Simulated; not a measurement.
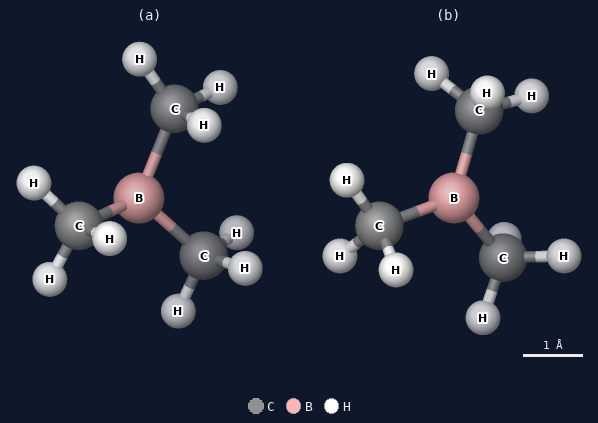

The structure of C$_{3}$H$_{9}$B before (left) and after (right) a relaxation, at one scale.

Style: ball-and-stick. Shown at a tilt.

It is one of the separated products of a reaction.

Computed with RKS PBE0-D4/def2-TZVP. Settings: force threshold 0.005 eV/Å; at most 200 steps.

Q: Summarise the run.

A: The energy falls by 15.9 kcal/mol in 17 accepted moves (18 points after the start). Largest force component: 3.7 eV/Å at the start, 0.0029 eV/Å at the end. The line search rejected the trial step at point 13 of the run, counted from 0. An H atom moves most after the best rigid fit: 0.67 Å. Largest moves by element: H 0.67 Å, B 0.44 Å, C 0.18 Å. Some distances before and after: B–C 1.676 → 1.569 Å, B–C 1.579 → 1.569 Å, C–H 1.107 → 1.097 Å. Bond angles that change, for instance: B–C–H 93.8° → 109.6°, B–C–H 124.2° → 109.7°, C–B–C 111.7° → 120.0°. The run took about 14 s of wall time on a shared GPU.

Hardware: one NVIDIA H100 GPU, with 4 threads of AMD EPYC 7R13. The host and GPU were shared with other jobs. The program was a development build.
